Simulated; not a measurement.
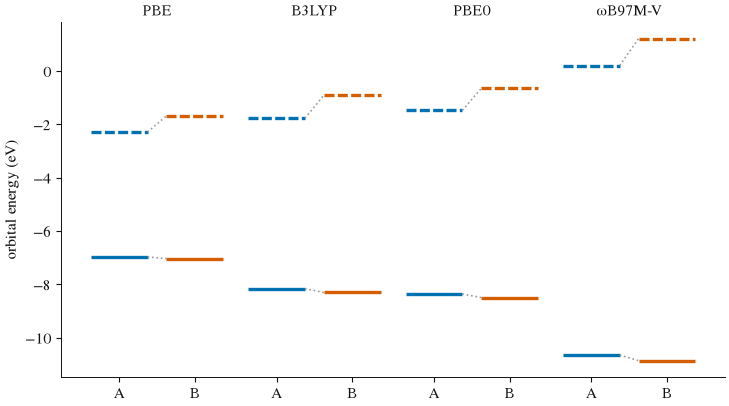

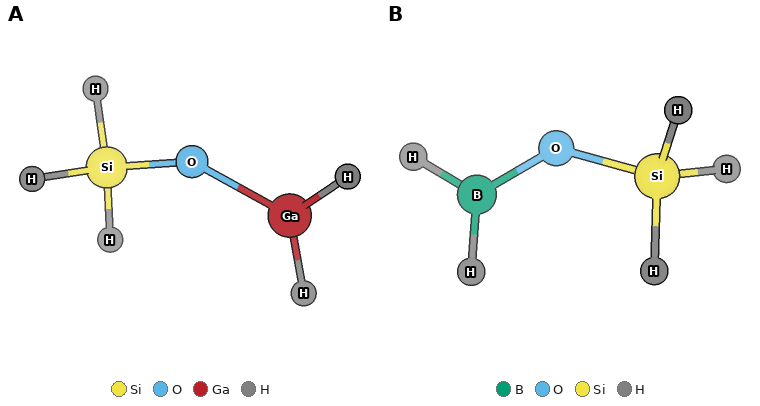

One change: A, GaSiH₅O (SMILES [SiH3][O][GaH2]), becomes B, BSiH₅O (SMILES BO[SiH3]). GaH₂ on O is replaced by BH₂. HOMO (solid) and LUMO (dashed) computed in def2-TZVPP at PBE0-D4/def2-TZVP geometries, both minima by their frequencies, gas phase. Empty levels above zero depend strongly on the basis.

### What does the change do to HOMO and LUMO?

PBE: the HOMO falls by 0.06 eV, the LUMO rises by 0.60 eV, and the separation goes from 4.69 to 5.35 eV. B3LYP: the HOMO falls by 0.14 eV, the LUMO rises by 0.86 eV, and the separation goes from 6.39 to 7.39 eV. PBE0: the HOMO falls by 0.13 eV, the LUMO rises by 0.82 eV, and the separation goes from 6.88 to 7.84 eV. ωB97M-V: the HOMO falls by 0.22 eV, the LUMO rises by 1.01 eV, and the separation goes from 10.85 to 12.08 eV.

### Do the functionals agree on the effect?

They agree on the direction for both levels; the HOMO shift lies between −0.22 and −0.06 eV and the LUMO shift between 0.60 and 1.01 eV, while the separations themselves differ by up to 6.7 eV between functionals.
